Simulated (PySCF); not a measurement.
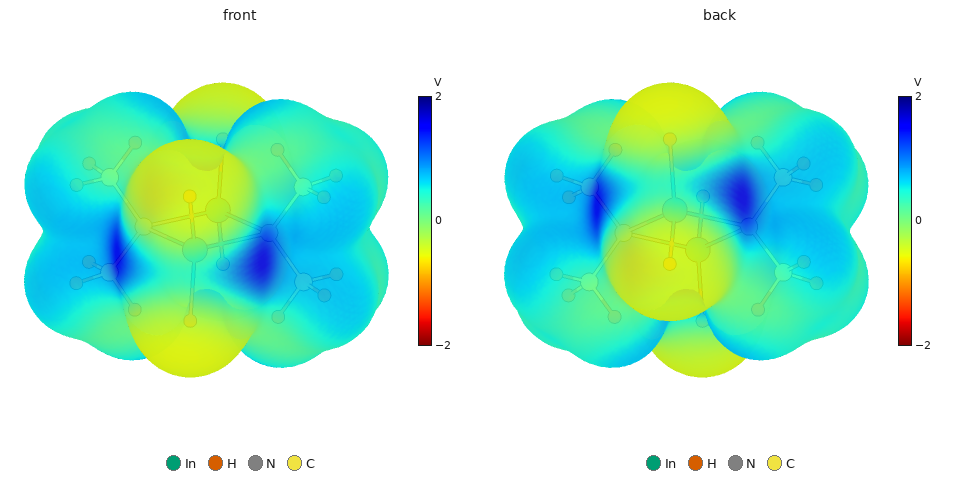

*C4H16In2N2 ((H2In-mu-NMe2)2). The electrostatic potential painted on the density surface at 0.002 e/bohr³, seen from the front and from behind; the colour scale runs from red (negative) to blue (positive).*

Geometry: PBE0-D3(BJ)/def2-SVP; core potentials replace the inner electrons of In.

All numbers below come from PBE0/def2-SVPD, SCF density, gas phase, scalar-relativistic core potentials on the heavy atoms in PySCF 2.14.0.

```yaml
atoms:
  - { symbol: In, position_ang: [0.5998, 1.5053, 0.2395] }
  - { symbol: H, position_ang: [-0.1565, 2.3911, 1.5170] }
  - { symbol: H, position_ang: [1.8924, 1.9447, -0.8210] }
  - { symbol: N, position_ang: [1.0066, -0.5690, 1.0014] }
  - { symbol: C, position_ang: [0.7814, -0.7021, 2.4352] }
  - { symbol: C, position_ang: [2.3346, -1.0546, 0.6487] }
  - { symbol: In, position_ang: [-0.6207, -1.5027, -0.2338] }
  - { symbol: H, position_ang: [-1.9138, -1.9299, 0.8311] }
  - { symbol: H, position_ang: [0.1308, -2.4000, -1.5061] }
  - { symbol: N, position_ang: [-1.0200, 0.5697, -1.0033] }
  - { symbol: C, position_ang: [-2.3511, 1.0565, -0.6616] }
  - { symbol: C, position_ang: [-0.7858, 0.6983, -2.4361] }
  - { symbol: H, position_ang: [0.8506, -1.7565, 2.7652] }
  - { symbol: H, position_ang: [1.5253, -0.1289, 3.0213] }
  - { symbol: H, position_ang: [-0.2171, -0.3312, 2.7102] }
  - { symbol: H, position_ang: [2.5148, -0.9526, -0.4317] }
  - { symbol: H, position_ang: [2.4644, -2.1223, 0.9111] }
  - { symbol: H, position_ang: [3.1298, -0.4926, 1.1755] }
  - { symbol: H, position_ang: [-2.5359, 0.9645, 0.4189] }
  - { symbol: H, position_ang: [-3.1425, 0.4884, -1.1872] }
  - { symbol: H, position_ang: [-2.4805, 2.1213, -0.9354] }
  - { symbol: H, position_ang: [-1.5216, 0.1178, -3.0252] }
  - { symbol: H, position_ang: [-0.8600, 1.7508, -2.7707] }
  - { symbol: H, position_ang: [0.2172, 0.3333, -2.7029] }
```

Question: Which sites attract a positive test charge, and which a negative one?

Answer: A positive charge is drawn to the negative regions and a negative charge to the positive ones. The most negative region (about −0.5 V) lies over H2, H3, H8 and H9, the most positive (about +1.5 V) over In1 and In7.

Timing: the TDDFT PBE0/def2-SVPD run behind this (24 atoms in its input) took 2.6 min (wall time) on one thread of Arm Neoverse V1, with a peak memory of 1.5 GiB. The host was shared, so the time is rough.
